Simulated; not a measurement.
# Run report: CH3ClF2Ti, molecular dynamics (part 1 of 5)

- system: CH3ClF2Ti
- method: RKS BLYP-D4/def2-SVP

It belongs to a series of runs on one base structure; here: dynamics from the highest image of the converged band. Figures and captions count atoms from 1; the log counts them from 0 in places.

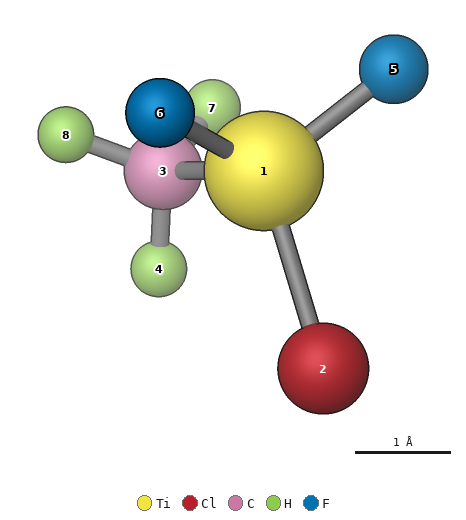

Figure 1. The input geometry (ball-and-stick view, seen at a tilt; atoms are numbered from 1 in the order of the input). Sticks mark near contacts. Bond lengths as drawn: Cl–Ti 2.21 Å, C–H 1.11 Å, C–Ti 2.07 Å and F–Ti 1.75 Å.

## Input file
```yaml
crystal:
  periodic: [false, false, false]
  atoms:
    - { symbol: Ti, position_ang: [0.093224, 0.54996, 0.785499] }
    - { symbol: Cl, position_ang: [2.207946, 0.319593, 1.379974] }
    - { symbol: C, position_ang: [-0.208814, -0.60275, -0.9066] }
    - { symbol: H, position_ang: [0.741411, -1.1056, -1.178784] }
    - { symbol: F, position_ang: [-0.293523, 2.199341, 0.335551] }
    - { symbol: F, position_ang: [-1.009085, -0.061683, 2.003394] }
    - { symbol: H, position_ang: [-0.540168, 0.05972, -1.732855] }
    - { symbol: H, position_ang: [-0.990893, -1.358479, -0.686177] }
basis:
  gaussian: { orbitals: def2-SVP }
hamiltonian:
  xc: blyp
  dispersion: d4
md:
  timestep: 0.5
  n_steps: 200
  ensemble: nve
  temperature: 100.0
  initial_velocities: maxwell_boltzmann
  seed: 2865
```

Machine: 2 threads of Intel Xeon (Sapphire Rapids), 16 GiB of memory available, shared host.

Run as:
```bash
dft run input.yaml --threads 2 --pin off --max-ram 3072MiB --backend cpu --events-out ev --progress --plain --runs-dir out
```

## Log
```
Engine: dft, x86_64-unknown-linux-gnu
Functional definition: BLYP
  parameter beta = 0.0042
  parameter a = 0.04918
  parameter b = 0.132
  parameter c = 0.2533
  parameter d = 0.349
  exchange = b88_x(beta = beta)
  correlation = lyp_c(a = a, b = b, c = c, d = d)
1203 factors; their error is unknown
mean field evaluation 1: about -42138.4491 eV, gradient 7.8e1 eV
mean field evaluation 2: about -41745.1381 eV, gradient 4.1e2 eV
mean field evaluation 4: about -42138.4839 eV, gradient 8.0e1 eV
mean field evaluation 8: about -42151.4940 eV, gradient 1.5e0 eV
mean field evaluation 16: about -42151.4531 eV, gradient 5.6e-3 eV
mean field -42151.45308214 eV, -1549.0373294874 hartree, gradient 7.3e-5 eV, S^2 0.000000; 0 other end points of the search recorded, 0 dependent functions left out
the calculation of the forces begins
reference -42151.45354156 eV, -1549.0373463711 hartree; 33, 33 occupied and 73, 73 virtual orbitals, 1203 factors
md step     0: t =     0.00 fs  T =   100.0 K  F+E_penalty+E_count = -42151.81692734 eV  E_kin = 0.077556 eV  conserved = -42151.73937134 eV  (32 SCF iters)
these checks for a lower state are left out or cut short: starts, cluster_reference, orbital_swaps, neighbouring_geometries, increment
1203 factors; their error is unknown
mean field -42151.45190379 eV, -1549.0372861841 hartree, gradient 1.8e-5 eV, S^2 0.000000; 0 other end points of the search recorded, 0 dependent functions left out
the calculation of the forces begins
reference -42151.45236314 eV, -1549.0373030648 hartree; 33, 33 occupied and 73, 73 virtual orbitals, 1203 factors
md step     1: t =     0.50 fs  T =    98.6 K  F+E_penalty+E_count = -42151.81583627 eV  E_kin = 0.076480 eV  conserved = -42151.73935615 eV  (34 SCF iters, 3 dispersion substeps)
[... from here on the SCF iterations and repeated set-up lines of each step are left out, up to the last step ...]
md step     2: t =     1.00 fs  T =    94.8 K  F+E_penalty+E_count = -42151.81282540 eV  E_kin = 0.073519 eV  conserved = -42151.73930598 eV  (35 SCF iters, 3 dispersion substeps)
md step     3: t =     1.50 fs  T =    89.6 K  F+E_penalty+E_count = -42151.80869318 eV  E_kin = 0.069458 eV  conserved = -42151.73923500 eV  (35 SCF iters, 3 dispersion substeps)
md step     4: t =     2.00 fs  T =    84.3 K  F+E_penalty+E_count = -42151.80455406 eV  E_kin = 0.065387 eV  conserved = -42151.73916728 eV  (35 SCF iters, 3 dispersion substeps)
md step     5: t =     2.50 fs  T =    80.4 K  F+E_penalty+E_count = -42151.80146396 eV  E_kin = 0.062336 eV  conserved = -42151.73912783 eV  (35 SCF iters, 3 dispersion substeps)
md step     6: t =     3.00 fs  T =    78.5 K  F+E_penalty+E_count = -42151.80003658 eV  E_kin = 0.060905 eV  conserved = -42151.73913138 eV  (35 SCF iters, 3 dispersion substeps)
md step     7: t =     3.50 fs  T =    78.7 K  F+E_penalty+E_count = -42151.80021858 eV  E_kin = 0.061043 eV  conserved = -42151.73917527 eV  (36 SCF iters, 3 dispersion substeps)
md step     8: t =     4.00 fs  T =    80.1 K  F+E_penalty+E_count = -42151.80132925 eV  E_kin = 0.062089 eV  conserved = -42151.73924074 eV  (35 SCF iters, 3 dispersion substeps)
md step     9: t =     4.50 fs  T =    81.3 K  F+E_penalty+E_count = -42151.80234520 eV  E_kin = 0.063042 eV  conserved = -42151.73930307 eV  (35 SCF iters, 3 dispersion substeps)
md step    10: t =     5.00 fs  T =    81.2 K  F+E_penalty+E_count = -42151.80229024 eV  E_kin = 0.062950 eV  conserved = -42151.73933978 eV  (36 SCF iters, 3 dispersion substeps)
md step    11: t =     5.50 fs  T =    79.0 K  F+E_penalty+E_count = -42151.80057391 eV  E_kin = 0.061233 eV  conserved = -42151.73934113 eV  (35 SCF iters, 3 dispersion substeps)
md step    12: t =     6.00 fs  T =    74.6 K  F+E_penalty+E_count = -42151.79715394 eV  E_kin = 0.057844 eV  conserved = -42151.73930965 eV  (35 SCF iters, 3 dispersion substeps)
md step    13: t =     6.50 fs  T =    68.7 K  F+E_penalty+E_count = -42151.79250598 eV  E_kin = 0.053249 eV  conserved = -42151.73925679 eV  (35 SCF iters, 3 dispersion substeps)
md step    14: t =     7.00 fs  T =    62.2 K  F+E_penalty+E_count = -42151.78744758 eV  E_kin = 0.048249 eV  conserved = -42151.73919838 eV  (35 SCF iters, 3 dispersion substeps)
md step    15: t =     7.50 fs  T =    56.4 K  F+E_penalty+E_count = -42151.78289302 eV  E_kin = 0.043744 eV  conserved = -42151.73914943 eV  (27 SCF iters, 3 dispersion substeps)
md step    16: t =     8.00 fs  T =    52.2 K  F+E_penalty+E_count = -42151.77961344 eV  E_kin = 0.040492 eV  conserved = -42151.73912142 eV  (27 SCF iters, 3 dispersion substeps)
md step    17: t =     8.50 fs  T =    50.2 K  F+E_penalty+E_count = -42151.77805178 eV  E_kin = 0.038931 eV  conserved = -42151.73912060 eV  (26 SCF iters, 3 dispersion substeps)
md step    18: t =     9.00 fs  T =    50.4 K  F+E_penalty+E_count = -42151.77822159 eV  E_kin = 0.039074 eV  conserved = -42151.73914727 eV  (26 SCF iters, 3 dispersion substeps)
md step    19: t =     9.50 fs  T =    52.2 K  F+E_penalty+E_count = -42151.77970258 eV  E_kin = 0.040507 eV  conserved = -42151.73919564 eV  (31 SCF iters, 3 dispersion substeps)
md step    20: t =    10.00 fs  T =    54.8 K  F+E_penalty+E_count = -42151.78173452 eV  E_kin = 0.042480 eV  conserved = -42151.73925436 eV  (35 SCF iters, 3 dispersion substeps)
md step    21: t =    10.50 fs  T =    56.9 K  F+E_penalty+E_count = -42151.78339987 eV  E_kin = 0.044092 eV  conserved = -42151.73930815 eV  (35 SCF iters, 3 dispersion substeps)
md step    22: t =    11.00 fs  T =    57.4 K  F+E_penalty+E_count = -42151.78386729 eV  E_kin = 0.044527 eV  conserved = -42151.73934075 eV  (35 SCF iters, 3 dispersion substeps)
md step    23: t =    11.50 fs  T =    55.8 K  F+E_penalty+E_count = -42151.78264509 eV  E_kin = 0.043305 eV  conserved = -42151.73933988 eV  (35 SCF iters, 3 dispersion substeps)
md step    24: t =    12.00 fs  T =    52.2 K  F+E_penalty+E_count = -42151.77976831 eV  E_kin = 0.040466 eV  conserved = -42151.73930254 eV  (35 SCF iters, 3 dispersion substeps)
md step    25: t =    12.50 fs  T =    47.2 K  F+E_penalty+E_count = -42151.77583771 eV  E_kin = 0.036599 eV  conserved = -42151.73923863 eV  (35 SCF iters, 3 dispersion substeps)
md step    26: t =    13.00 fs  T =    42.1 K  F+E_penalty+E_count = -42151.77185934 eV  E_kin = 0.032690 eV  conserved = -42151.73916968 eV  (35 SCF iters, 3 dispersion substeps)
md step    27: t =    13.50 fs  T =    38.4 K  F+E_penalty+E_count = -42151.76890826 eV  E_kin = 0.029787 eV  conserved = -42151.73912149 eV  (26 SCF iters, 3 dispersion substeps)
md step    28: t =    14.00 fs  T =    36.9 K  F+E_penalty+E_count = -42151.76773255 eV  E_kin = 0.028620 eV  conserved = -42151.73911283 eV  (26 SCF iters, 3 dispersion substeps)
md step    29: t =    14.50 fs  T =    37.8 K  F+E_penalty+E_count = -42151.76846643 eV  E_kin = 0.029320 eV  conserved = -42151.73914660 eV  (26 SCF iters, 3 dispersion substeps)
md step    30: t =    15.00 fs  T =    40.5 K  F+E_penalty+E_count = -42151.77058622 eV  E_kin = 0.031378 eV  conserved = -42151.73920855 eV  (27 SCF iters, 3 dispersion substeps)
md step    31: t =    15.50 fs  T =    43.6 K  F+E_penalty+E_count = -42151.77312742 eV  E_kin = 0.033853 eV  conserved = -42151.73927453 eV  (26 SCF iters, 3 dispersion substeps)
md step    32: t =    16.00 fs  T =    46.1 K  F+E_penalty+E_count = -42151.77505553 eV  E_kin = 0.035734 eV  conserved = -42151.73932132 eV  (35 SCF iters, 3 dispersion substeps)
md step    33: t =    16.50 fs  T =    46.8 K  F+E_penalty+E_count = -42151.77562591 eV  E_kin = 0.036291 eV  conserved = -42151.73933492 eV  (35 SCF iters, 3 dispersion substeps)
md step    34: t =    17.00 fs  T =    45.5 K  F+E_penalty+E_count = -42151.77460202 eV  E_kin = 0.035287 eV  conserved = -42151.73931477 eV  (35 SCF iters, 3 dispersion substeps)
md step    35: t =    17.50 fs  T =    42.6 K  F+E_penalty+E_count = -42151.77227978 eV  E_kin = 0.033010 eV  conserved = -42151.73926984 eV  (35 SCF iters, 3 dispersion substeps)
md step    36: t =    18.00 fs  T =    38.9 K  F+E_penalty+E_count = -42151.76935389 eV  E_kin = 0.030140 eV  conserved = -42151.73921422 eV  (26 SCF iters, 3 dispersion substeps)
md step    37: t =    18.50 fs  T =    35.5 K  F+E_penalty+E_count = -42151.76669529 eV  E_kin = 0.027532 eV  conserved = -42151.73916300 eV  (26 SCF iters, 3 dispersion substeps)
md step    38: t =    19.00 fs  T =    33.5 K  F+E_penalty+E_count = -42151.76511140 eV  E_kin = 0.025983 eV  conserved = -42151.73912868 eV  (26 SCF iters, 3 dispersion substeps)
md step    39: t =    19.50 fs  T =    33.6 K  F+E_penalty+E_count = -42151.76514522 eV  E_kin = 0.026026 eV  conserved = -42151.73911925 eV  (32 SCF iters, 3 dispersion substeps)
md step    40: t =    20.00 fs  T =    35.9 K  F+E_penalty+E_count = -42151.76694667 eV  E_kin = 0.027810 eV  conserved = -42151.73913703 eV  (26 SCF iters, 3 dispersion substeps)
md step    41: t =    20.50 fs  T =    40.0 K  F+E_penalty+E_count = -42151.77023481 eV  E_kin = 0.031056 eV  conserved = -42151.73917869 eV  (27 SCF iters, 3 dispersion substeps)
md step    42: t =    21.00 fs  T =    45.3 K  F+E_penalty+E_count = -42151.77435615 eV  E_kin = 0.035122 eV  conserved = -42151.73923421 eV  (35 SCF iters, 3 dispersion substeps)
md step    43: t =    21.50 fs  T =    50.5 K  F+E_penalty+E_count = -42151.77843909 eV  E_kin = 0.039149 eV  conserved = -42151.73928979 eV  (35 SCF iters, 3 dispersion substeps)
md step    44: t =    22.00 fs  T =    54.5 K  F+E_penalty+E_count = -42151.78161748 eV  E_kin = 0.042288 eV  conserved = -42151.73932935 eV  (35 SCF iters, 3 dispersion substeps)
md step    45: t =    22.50 fs  T =    56.7 K  F+E_penalty+E_count = -42151.78328256 eV  E_kin = 0.043943 eV  conserved = -42151.73933943 eV  (35 SCF iters, 3 dispersion substeps)
md step    46: t =    23.00 fs  T =    56.7 K  F+E_penalty+E_count = -42151.78328999 eV  E_kin = 0.043976 eV  conserved = -42151.73931443 eV  (35 SCF iters, 3 dispersion substeps)
md step    47: t =    23.50 fs  T =    55.2 K  F+E_penalty+E_count = -42151.78204060 eV  E_kin = 0.042780 eV  conserved = -42151.73926073 eV  (35 SCF iters, 3 dispersion substeps)
md step    48: t =    24.00 fs  T =    53.1 K  F+E_penalty+E_count = -42151.78037545 eV  E_kin = 0.041179 eV  conserved = -42151.73919652 eV  (35 SCF iters, 3 dispersion substeps)
md step    49: t =    24.50 fs  T =    51.8 K  F+E_penalty+E_count = -42151.77929190 eV  E_kin = 0.040146 eV  conserved = -42151.73914573 eV  (35 SCF iters, 3 dispersion substeps)
md step    50: t =    25.00 fs  T =    52.2 K  F+E_penalty+E_count = -42151.77957531 eV  E_kin = 0.040447 eV  conserved = -42151.73912798 eV  (27 SCF iters, 3 dispersion substeps)
md step    51: t =    25.50 fs  T =    54.6 K  F+E_penalty+E_count = -42151.78149989 eV  E_kin = 0.042350 eV  conserved = -42151.73914995 eV  (26 SCF iters, 3 dispersion substeps)
md step    52: t =    26.00 fs  T =    58.7 K  F+E_penalty+E_count = -42151.78473110 eV  E_kin = 0.045530 eV  conserved = -42151.73920115 eV  (34 SCF iters, 3 dispersion substeps)
md step    53: t =    26.50 fs  T =    63.5 K  F+E_penalty+E_count = -42151.78847413 eV  E_kin = 0.049212 eV  conserved = -42151.73926179 eV  (35 SCF iters, 3 dispersion substeps)
md step    54: t =    27.00 fs  T =    67.7 K  F+E_penalty+E_count = -42151.79178197 eV  E_kin = 0.052472 eV  conserved = -42151.73931043 eV  (34 SCF iters, 3 dispersion substeps)
md step    55: t =    27.50 fs  T =    70.3 K  F+E_penalty+E_count = -42151.79388778 eV  E_kin = 0.054555 eV  conserved = -42151.73933263 eV  (34 SCF iters, 3 dispersion substeps)
md step    56: t =    28.00 fs  T =    71.1 K  F+E_penalty+E_count = -42151.79443386 eV  E_kin = 0.055110 eV  conserved = -42151.73932435 eV  (34 SCF iters, 3 dispersion substeps)
md step    57: t =    28.50 fs  T =    69.9 K  F+E_penalty+E_count = -42151.79354119 eV  E_kin = 0.054250 eV  conserved = -42151.73929080 eV  (35 SCF iters, 3 dispersion substeps)
md step    58: t =    29.00 fs  T =    67.7 K  F+E_penalty+E_count = -42151.79173259 eV  E_kin = 0.052490 eV  conserved = -42151.73924298 eV  (35 SCF iters, 3 dispersion substeps)
md step    59: t =    29.50 fs  T =    65.2 K  F+E_penalty+E_count = -42151.78976213 eV  E_kin = 0.050568 eV  conserved = -42151.73919366 eV  (31 SCF iters, 3 dispersion substeps)
md step    60: t =    30.00 fs  T =    63.5 K  F+E_penalty+E_count = -42151.78841085 eV  E_kin = 0.049256 eV  conserved = -42151.73915491 eV  (35 SCF iters, 3 dispersion substeps)
md step    61: t =    30.50 fs  T =    63.4 K  F+E_penalty+E_count = -42151.78829574 eV  E_kin = 0.049160 eV  conserved = -42151.73913547 eV  (26 SCF iters, 3 dispersion substeps)
md step    62: t =    31.00 fs  T =    65.2 K  F+E_penalty+E_count = -42151.78972750 eV  E_kin = 0.050588 eV  conserved = -42151.73913999 eV  (26 SCF iters, 3 dispersion substeps)
md step    63: t =    31.50 fs  T =    68.9 K  F+E_penalty+E_count = -42151.79263690 eV  E_kin = 0.053469 eV  conserved = -42151.73916773 eV  (34 SCF iters, 3 dispersion substeps)
md step    64: t =    32.00 fs  T =    74.0 K  F+E_penalty+E_count = -42151.79658529 eV  E_kin = 0.057373 eV  conserved = -42151.73921277 eV  (35 SCF iters, 3 dispersion substeps)
md step    65: t =    32.50 fs  T =    79.4 K  F+E_penalty+E_count = -42151.80086139 eV  E_kin = 0.061598 eV  conserved = -42151.73926371 eV  (35 SCF iters, 3 dispersion substeps)
md step    66: t =    33.00 fs  T =    84.3 K  F+E_penalty+E_count = -42151.80465858 eV  E_kin = 0.065351 eV  conserved = -42151.73930740 eV  (35 SCF iters, 3 dispersion substeps)
md step    67: t =    33.50 fs  T =    87.6 K  F+E_penalty+E_count = -42151.80729459 eV  E_kin = 0.067965 eV  conserved = -42151.73932976 eV  (35 SCF iters, 3 dispersion substeps)
md step    68: t =    34.00 fs  T =    89.1 K  F+E_penalty+E_count = -42151.80842574 eV  E_kin = 0.069104 eV  conserved = -42151.73932184 eV  (35 SCF iters, 3 dispersion substeps)
md step    69: t =    34.50 fs  T =    88.8 K  F+E_penalty+E_count = -42151.80817757 eV  E_kin = 0.068893 eV  conserved = -42151.73928472 eV  (35 SCF iters, 3 dispersion substeps)
md step    70: t =    35.00 fs  T =    87.5 K  F+E_penalty+E_count = -42151.80712580 eV  E_kin = 0.067895 eV  conserved = -42151.73923033 eV  (35 SCF iters, 3 dispersion substeps)
md step    71: t =    35.50 fs  T =    86.3 K  F+E_penalty+E_count = -42151.80610863 eV  E_kin = 0.066930 eV  conserved = -42151.73917848 eV  (35 SCF iters, 3 dispersion substeps)
md step    72: t =    36.00 fs  T =    86.1 K  F+E_penalty+E_count = -42151.80592212 eV  E_kin = 0.066773 eV  conserved = -42151.73914890 eV  (35 SCF iters, 3 dispersion substeps)
md step    73: t =    36.50 fs  T =    87.5 K  F+E_penalty+E_count = -42151.80701739 eV  E_kin = 0.067865 eV  conserved = -42151.73915272 eV  (35 SCF iters, 3 dispersion substeps)
md step    74: t =    37.00 fs  T =    90.4 K  F+E_penalty+E_count = -42151.80933083 eV  E_kin = 0.070143 eV  conserved = -42151.73918763 eV  (35 SCF iters, 3 dispersion substeps)
md step    75: t =    37.50 fs  T =    94.2 K  F+E_penalty+E_count = -42151.81231876 eV  E_kin = 0.073079 eV  conserved = -42151.73923963 eV  (35 SCF iters, 3 dispersion substeps)
md step    76: t =    38.00 fs  T =    97.8 K  F+E_penalty+E_count = -42151.81517056 eV  E_kin = 0.075881 eV  conserved = -42151.73929000 eV  (35 SCF iters, 3 dispersion substeps)
md step    77: t =    38.50 fs  T =   100.3 K  F+E_penalty+E_count = -42151.81709689 eV  E_kin = 0.077774 eV  conserved = -42151.73932293 eV  (35 SCF iters, 3 dispersion substeps)
md step    78: t =    39.00 fs  T =   100.9 K  F+E_penalty+E_count = -42151.81757656 eV  E_kin = 0.078246 eV  conserved = -42151.73933045 eV  (31 SCF iters, 3 dispersion substeps)
md step    79: t =    39.50 fs  T =    99.5 K  F+E_penalty+E_count = -42151.81648687 eV  E_kin = 0.077174 eV  conserved = -42151.73931285 eV  (35 SCF iters, 3 dispersion substeps)
md step    80: t =    40.00 fs  T =    96.5 K  F+E_penalty+E_count = -42151.81410291 eV  E_kin = 0.074826 eV  conserved = -42151.73927691 eV  (35 SCF iters, 3 dispersion substeps)
md step    81: t =    40.50 fs  T =    92.5 K  F+E_penalty+E_count = -42151.81099345 eV  E_kin = 0.071761 eV  conserved = -42151.73923287 eV  (35 SCF iters, 3 dispersion substeps)
md step    82: t =    41.00 fs  T =    88.5 K  F+E_penalty+E_count = -42151.80785902 eV  E_kin = 0.068667 eV  conserved = -42151.73919174 eV  (35 SCF iters, 3 dispersion substeps)
md step    83: t =    41.50 fs  T =    85.3 K  F+E_penalty+E_count = -42151.80535574 eV  E_kin = 0.066193 eV  conserved = -42151.73916318 eV  (35 SCF iters, 3 dispersion substeps)
md step    84: t =    42.00 fs  T =    83.5 K  F+E_penalty+E_count = -42151.80394010 eV  E_kin = 0.064786 eV  conserved = -42151.73915390 eV  (35 SCF iters, 3 dispersion substeps)
md step    85: t =    42.50 fs  T =    83.3 K  F+E_penalty+E_count = -42151.80376187 eV  E_kin = 0.064596 eV  conserved = -42151.73916632 eV  (35 SCF iters, 3 dispersion substeps)
md step    86: t =    43.00 fs  T =    84.4 K  F+E_penalty+E_count = -42151.80462588 eV  E_kin = 0.065428 eV  conserved = -42151.73919787 eV  (35 SCF iters, 3 dispersion substeps)
md step    87: t =    43.50 fs  T =    86.1 K  F+E_penalty+E_count = -42151.80603515 eV  E_kin = 0.066794 eV  conserved = -42151.73924074 eV  (35 SCF iters, 3 dispersion substeps)
md step    88: t =    44.00 fs  T =    87.7 K  F+E_penalty+E_count = -42151.80731602 eV  E_kin = 0.068033 eV  conserved = -42151.73928311 eV  (35 SCF iters, 3 dispersion substeps)
md step    89: t =    44.50 fs  T =    88.3 K  F+E_penalty+E_count = -42151.80780571 eV  E_kin = 0.068494 eV  conserved = -42151.73931177 eV  (35 SCF iters, 3 dispersion substeps)
md step    90: t =    45.00 fs  T =    87.3 K  F+E_penalty+E_count = -42151.80705864 eV  E_kin = 0.067742 eV  conserved = -42151.73931672 eV  (36 SCF iters, 3 dispersion substeps)
md step    91: t =    45.50 fs  T =    84.7 K  F+E_penalty+E_count = -42151.80500452 eV  E_kin = 0.065711 eV  conserved = -42151.73929391 eV  (35 SCF iters, 3 dispersion substeps)
md step    92: t =    46.00 fs  T =    80.9 K  F+E_penalty+E_count = -42151.80199706 eV  E_kin = 0.062747 eV  conserved = -42151.73925038 eV  (36 SCF iters, 3 dispersion substeps)
md step    93: t =    46.50 fs  T =    76.7 K  F+E_penalty+E_count = -42151.79870748 eV  E_kin = 0.059506 eV  conserved = -42151.73920122 eV  (36 SCF iters, 3 dispersion substeps)
md step    94: t =    47.00 fs  T =    73.1 K  F+E_penalty+E_count = -42151.79589198 eV  E_kin = 0.056728 eV  conserved = -42151.73916432 eV  (36 SCF iters, 3 dispersion substeps)
md step    95: t =    47.50 fs  T =    70.9 K  F+E_penalty+E_count = -42151.79411770 eV  E_kin = 0.054965 eV  conserved = -42151.73915279 eV  (35 SCF iters, 3 dispersion substeps)
md step    96: t =    48.00 fs  T =    70.1 K  F+E_penalty+E_count = -42151.79356293 eV  E_kin = 0.054394 eV  conserved = -42151.73916909 eV  (31 SCF iters, 3 dispersion substeps)
md step    97: t =    48.50 fs  T =    70.6 K  F+E_penalty+E_count = -42151.79397592 eV  E_kin = 0.054771 eV  conserved = -42151.73920527 eV  (35 SCF iters, 3 dispersion substeps)
md step    98: t =    49.00 fs  T =    71.6 K  F+E_penalty+E_count = -42151.79479594 eV  E_kin = 0.055549 eV  conserved = -42151.73924718 eV  (36 SCF iters, 3 dispersion substeps)
md step    99: t =    49.50 fs  T =    72.3 K  F+E_penalty+E_count = -42151.79537036 eV  E_kin = 0.056090 eV  conserved = -42151.73928081 eV  (36 SCF iters, 3 dispersion substeps)
md step   100: t =    50.00 fs  T =    72.0 K  F+E_penalty+E_count = -42151.79517284 eV  E_kin = 0.055876 eV  conserved = -42151.73929693 eV  (35 SCF iters, 3 dispersion substeps)
md step   101: t =    50.50 fs  T =    70.5 K  F+E_penalty+E_count = -42151.79395046 eV  E_kin = 0.054658 eV  conserved = -42151.73929260 eV  (35 SCF iters, 3 dispersion substeps)
md step   102: t =    51.00 fs  T =    67.7 K  F+E_penalty+E_count = -42151.79177296 eV  E_kin = 0.052502 eV  conserved = -42151.73927051 eV  (34 SCF iters, 3 dispersion substeps)
```

Time and hardware: the BLYP-D4/def2-SVP dynamics run behind this (8 atoms in its input) needed 5.4 min (wall time) on 2 threads of Intel Xeon Platinum 8488C (Sapphire Rapids). The machine was shared, so the time is rough. The program was a development build.
